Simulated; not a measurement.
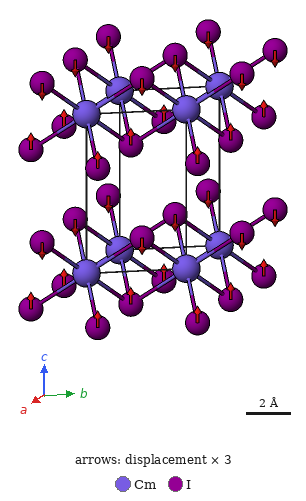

This is a relaxation of a crystal of CmI₂ (built on the CdI2 type) (coarse preliminary run). The starting structure is drawn; red arrows show the displacements (the part carried along by the change of the cell is left out), 3 times their true length.

The picture is a ball-and-stick view of the cell of the calculation, seen slightly off an axis.

All numbers below come from DFT PBE, scalar-relativistic, plane waves, PAW. (plane-wave cutoff 420 eV; k-point mesh 6 × 6 × 4; occupations gaussian; smearing width 0.05 eV; collinear spin; cell relaxed at fixed volume; force threshold 0.04 eV/Å; at most 40 steps)

**Atoms of which element are displaced furthest, and by how much?**

Iodine: up to 0.28 Å, against 0.00 Å for curium.

**What did the optimiser do to the structure, and how much energy did it gain?**

The largest moves relative to the cell, 0.28 Å, are those of I atoms. Cm stays in place. The drawn cell changes at constant volume: a = b 4.703 → 4.395 Å (−6.6 %), c 7.588 → 8.689 Å (+14.5 %). Among the contacts that change: Cm–I 3.321 → 3.176 Å. Bond angles that change, for instance: Cm–I–Cm 90.2° → 87.6°, I–Cm–I 90.2° → 87.6°, I–Cm–I 89.8° → 92.4°. The space group stays P-3m1 (No. 164). The energy falls by 0.197 eV per cell of the calculation in 4 accepted moves (5 points after the start). The largest force component goes from 0.51 to 0.027 eV/Å. The pressure goes from −2.35 to −0.35 GPa. The SCF was repeated once at an unchanged geometry on a basis and grid sized afresh for the cell, which shifted the energy by 8.0 meV per cell of the calculation at most. The run may lie on a higher electronic state than the lowest, so the end point isn't shown to be the ground-state structure. The run took about 2.5 core-minutes on a shared host.
